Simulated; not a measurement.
# Run report: CaO, field-gradient calculation

The run: field-gradient calculation of CaO (2 atoms in the cell). Method and program: DFT, PBE, all-electron PAW with datasets made for the crystal, scalar-relativistic, no spin polarisation.

Its volume is 1.06 times that of the source entry. It belongs to a series of runs on one base structure; here: volume scaled by 1.06, crystal datasets. Figures and captions count atoms from 1; the log counts them from 0 in places.

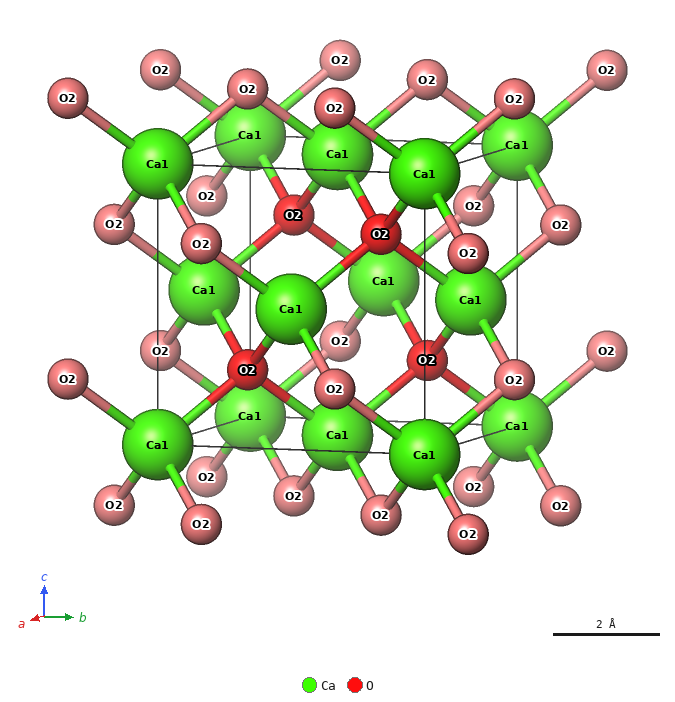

**Figure 1.** The structure as given in the input (ball-and-stick view of the cell 4 times as large as that of the calculation, set on its symmetry axes, seen slightly off an axis; neighbours outside the cell are drawn fainter; atoms are numbered from 1 in the order of the input). Near neighbours in the crystal (not all of them lie inside the picture): Ca has 4 O at 2.32 Å; O has 4 Ca at 2.32 Å.

Key numbers

- outcome: converged
- space group (tolerance 0.01 Å): F-43m (216)
- electrons in bands (core shells apart): 16
- free energy: −20565.8894 eV
- Fermi energy: 6.047 eV
- gap on the k-point mesh: 3.09 eV
- pressure: −3.92 GPa
- field gradient V_zz (10²¹ V/m²): zero at all sites
- largest force (length of the vector): under 0.001 eV/Å
- hardware: 1 thread of an x86-64 CPU, shared host
- wall time: 8.7 s
- peak memory: 0.44 GiB

Input
```yaml
crystal:
  lattice:
    - [0.0, 2.6732515112, 2.6732515112]
    - [2.6732515112, 0.0, 2.6732515112]
    - [2.6732515112, 2.6732515112, 0.0]
  atoms:
    - { symbol: Ca, position: [0.0, 0.0, 0.0] }
    - { symbol: O, position: [0.25, 0.25, 0.25] }
kpoints:
  mp_grid: { grid: [11, 11, 11] }
scf:
  occupations: { method: fermi_dirac, width: 0.05 }
hamiltonian:
  xc: pbe
  pseudopotentials: { kind: all_electron, datasets: crystal }
output:
  forces: true
  stress: true
  eigenvalues: true
  efg: { contact_densities: true }
```

Run as:
```bash
dft run input.yaml --threads 1 --pin off --max-ram 2048MiB --backend cpu --events-out ev --progress --plain --runs-dir out
```

What the program printed
```
hamiltonian.pseudopotentials.datasets: crystal makes datasets for this crystal and solves the spheres of its atoms anew in each pass: cutoff 300.0 eV, the density's 1200.0 eV; recipe a28f76406e99.33, for an error of 0.50 meV an atom under PBE, 1.0 meV for the cell; an energy difference from a run of another recipe may be off by several times the error for the cell, under r2SCAN by more, where some 0.1 meV an atom stays at smaller errors; O in spheres of 1.058 Å, 6 of its electrons in bands; Ca in spheres of 1.249 Å, 10 of its electrons in bands
Engine: dft, x86_64-unknown-linux-gnu
Pseudopotentials: kind: all_electron
Pseudopotential: Ca, paw, valence charge 10, recommended cutoff 300 eV (normal), crystal/all_electron/pbe/scalar/gaussian/Ca, Koelling and Harmon's equation, gaussian nucleus
Pseudopotential: O, paw, valence charge 6, recommended cutoff 300 eV (normal), crystal/all_electron/pbe/scalar/gaussian/O, Koelling and Harmon's equation, gaussian nucleus
Functional definition: PBE
  parameter kappa = 0.804
  parameter beta = 0.06672455060314922
  exchange = pbe_x(kappa = kappa, mu = beta*pi^2/3)
  correlation = pbe_c(beta = beta)
Crystal: 2 atoms, lattice volume = 38.208 Å³
Basis set: ecut = 300 eV, 459 PW (Γ), exchange–correlation on 48×48×48 points (8 copies of the dense FFT grid, shifted against one another)
Bands: 12, of which v1, the nominal top of the filled ones, is band 8 counted from 1 (7 counted from 0)
Symmetry: 24 space group operations
Space group: F-43m (ITA 216), of the structure as read, at distance tolerance 3.4e-5 Å
k-points: 56 of 1331 (time reversal used)
Non-local potential: Ca, projectors of the file, l = 0: 2, l = 1: 2, l = 2: 2
Non-local potential: O, projectors of the file, l = 0: 1, l = 1: 2
PAW form: soft (Blöchl's): semilocal exchange-correlation on the pseudo side does not see the compensation charge
PAW one-centre angular grid: Ca, 110 points (default); XC on its mesh's 1937 points in the sphere
PAW one-centre angular grid: O, 110 points (default); XC on its mesh's 1963 points in the sphere
Initial density: superposition of atomic densities (neutral atoms: chi_scale 0, normalization atom)
Initial wavefunctions: pseudopotential atomic-orbital guess
Functional: x = pbe(κ = 0.804, μ = 0.2195149727645171), c = pbe(β = 0.06672455060314922)
iter 1 solved again at ethr=6.38e-2 eV; its pass at ethr=1.00e-1 eV (dr2=1.02e1 eV) is discarded
SCF iter   1: F=—  HF=-20568.400612 eV  |F-HF|=—  |Δ(HF+E_count)|=         —  Δρ=1.47e-1  dr2=1.02e1  ethr=6.38e-2  ⟨swp⟩=2.0  Hψ=3811  notcnv=0
preconditioner: auto → none  [insulator: Δε(μ)=5.946 eV  Ē_g=18.889 eV  σ=0.050 eV  W_gap=1.00  n_scr=14 (ndim 8)  ℏωp=22.5 eV  f_vac=0.000  D(μ)=0.00/eV (n_scr^D=0)  ε∞_Penn≈2.4]
SCF iter   2: F=—  HF=-20567.663276 eV  |F-HF|=—  |Δ(HF+E_count)|=   7.37e-1  Δρ=1.66e-1  dr2=8.82e0  ethr=6.37e-2  ⟨swp⟩=4.1  Hψ=1907  notcnv=0
iter 3 solved again at ethr=2.51e-3 eV; its pass at ethr=5.51e-2 eV (dr2=4.01e-1 eV) is discarded
SCF iter   3: F=—  HF=-20565.925951 eV  |F-HF|=—  |Δ(HF+E_count)|=    1.74e0  Δρ=2.33e-2  dr2=3.97e-1  ethr=2.51e-3  ⟨swp⟩=3.0  Hψ=3034  notcnv=0  defer=2
SCF iter   4: F=—  HF=-20565.932901 eV  |F-HF|=—  |Δ(HF+E_count)|=   6.95e-3  Δρ=2.04e-2  dr2=1.97e-1  ethr=2.48e-3  ⟨swp⟩=4.1  Hψ=1869  notcnv=0  defer=2
SCF iter   5: F=—  HF=-20565.898074 eV  |F-HF|=—  |Δ(HF+E_count)|=   3.48e-2  Δρ=1.00e-2  dr2=5.26e-2  ethr=1.23e-3  ⟨swp⟩=2.1  Hψ=1632  notcnv=0  defer=2
SCF iter   6: F=—  HF=-20565.888441 eV  |F-HF|=—  |Δ(HF+E_count)|=   9.63e-3  Δρ=8.20e-4  dr2=2.14e-4  ethr=3.29e-4  ⟨swp⟩=3.4  Hψ=1708  notcnv=0  defer=4
SCF iter   7: F=—  HF=-20565.889463 eV  |F-HF|=—  |Δ(HF+E_count)|=   1.02e-3  Δρ=2.23e-4  dr2=6.74e-6  ethr=1.34e-6  ⟨swp⟩=3.3  Hψ=1632  notcnv=0
SCF iter   8: F=—  HF=-20565.889395 eV  |F-HF|=—  |Δ(HF+E_count)|=   6.79e-5  Δρ=5.43e-5  dr2=3.59e-7  ethr=4.21e-8  ⟨swp⟩=3.1  Hψ=1347  notcnv=0
SCF iter   9: F=-20565.889395 eV  HF=-20565.889395 eV  |F-HF|=4.73e-9  |Δ(HF+E_count)|=   7.35e-7  Δρ=6.16e-6  dr2=1.09e-8  ethr=2.25e-9  ⟨swp⟩=3.0  Hψ=1504  notcnv=0
SCF 1 converged in 9 iterations: F = -20565.889393 eV  dr2 = 1.09e-8
  Residual-converged pass: ⟨swp⟩=4.2  Hψ=1762  notcnv=0  max |occ|·‖R‖ = 5.1e-6 eV (tolerance 5.3e-6 eV)  dr2=1.25e-8  dr2_onsite=5.00e-9  max |Δocc| = 1.4e-17
  greatest PAW one-centre occupation: 0.988 electrons in one spin orbital (limit 2), on the Ca atom at site 0 (counted from 0), in its partial waves of l = 0
SCF converged after 9 iterations
Free energy (F): -20565.889393 eV
Harris-Foulkes:  -20565.889393 eV  (|F-HF|=4.73e-9)
Internal energy: -20565.889393 eV  (E = F + TS)
E sigma→0 (E₀):  -20565.889393 eV
Past the cutoff: the bands carry plane waves up to 1.75 times it, of which those up to 1.5 times it add -0.000225 eV an atom, each by itself; the spheres take 0.000242 eV an atom off the energy for waves past 1.75 times it
By the cutoff:   a pressure is off by up to 0.006 GPa (1.2 times the spheres' own share and the shells' term, over an atom's volume, and 0.004 GPa: a bound that held against runs at twice the plane waves)
Past the cutoffs: a stress includes 0.0016 GPa for waves and charges beyond them, in addition to the slope of what the spheres take
In the spheres:  the bands' charges fall short by 7.9e-7 e at most (sound up to 1e-3)
Fermi energy:    6.046654 eV
--- Per-component energies (eV) ---
  E_band       = -147.977992
  E_kinetic    = 266.641722
  E_local      = -846.548252  (includes V_loc(G=0)·N_el)
  E_nonlocal   = -11.382130
  E_hartree    = 417.741345
  E_xc         = -119.562615
  E_vxc        = -155.155544  (∫ρ·V_xc dr)
  E_paw        = -20725.359895  (= ΣΔE_a)
  E_vpaw       = -1658.869955  (= ΣTr[D̂ρ^β])
  E_ewald      = -969.276930
  E_smearing   = -0.000000  (= −TS)
  E_closure    = 1421.857362  (closes the sum)
  Σ components = -20565.889393   (vs F -20565.889393, Δ=0.00e0)
  The terms above E_closure are by the made datasets' own strengths, without shells solved beside the bands.
--- Forces (eV/Å), atoms counted from 1 ---
  atom   1  Ca     0.00000000     0.00000000     0.00000000
  atom   2  O     -0.00000000     0.00000000     0.00000000
  max |Σ_I F_I| component: 9.25e-17 eV/Å
--- Stress (GPa, compression-positive) ---
       -3.921854       0.000000      -0.000000
        0.000000      -3.921854       0.000000
       -0.000000       0.000000      -3.921854
  P = ⅓ Tr σ = -3.9219 GPa (-39.219 kbar)
--- PAW observables at the nuclei: V_zz in 10²¹ V/m², potentials from the cell's mean, atoms counted from 1 ---
  atom   1  Ca V_zz =    -0.000000   η = 0.0000   by run symmetry: forbidden
            electrostatic potential = -2213.339089 V   contact ρ = 41298.732286 e/Å³
  atom   2  O  V_zz =    -0.000000   η = 0.0000   by run symmetry: forbidden
            electrostatic potential = -621.380922 V   contact ρ = 2157.781759 e/Å³
--- Band table (eV; the first three rows and the last of 56) ---
  k-point 0: bands = ["-33.1185", "-14.0656", "-14.0656", "-14.0656", "-10.2877", "3.8828", "3.8828", "3.8828", "7.4533", "12.0340"]
  k-point 1: bands = ["-33.1161", "-14.1102", "-14.0688", "-14.0688", "-10.2425", "3.7793", "3.9026", "3.9026", "7.7438", "11.9426"]
  k-point 2: bands = ["-33.1095", "-14.2242", "-14.0774", "-14.0774", "-10.1281", "3.5855", "3.9537", "3.9537", "8.4495", "11.7877"]
  k-point 55: bands = ["-33.0778", "-14.5544", "-14.2299", "-14.1653", "-9.6559", "3.6094", "3.8962", "4.3606", "9.2434", "10.6553"]
```

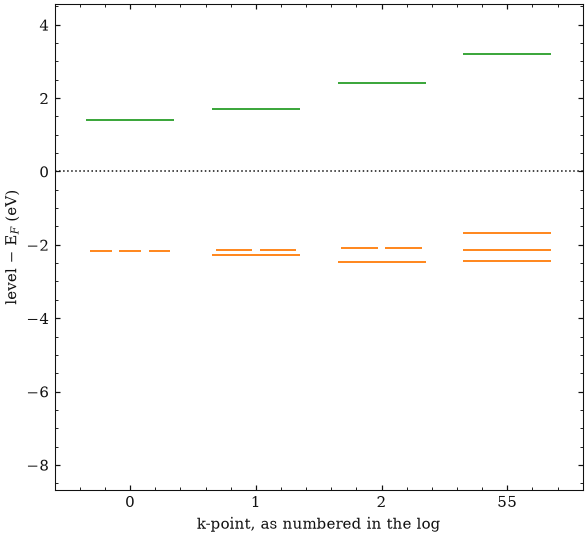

**Figure 2.** Kohn–Sham levels near the Fermi level (dotted) at the few k-points that the log prints; levels within 0.02 eV of each other stand side by side. Among these points the highest filled and lowest empty levels are 3.09 eV apart, which is the gap on the mesh.
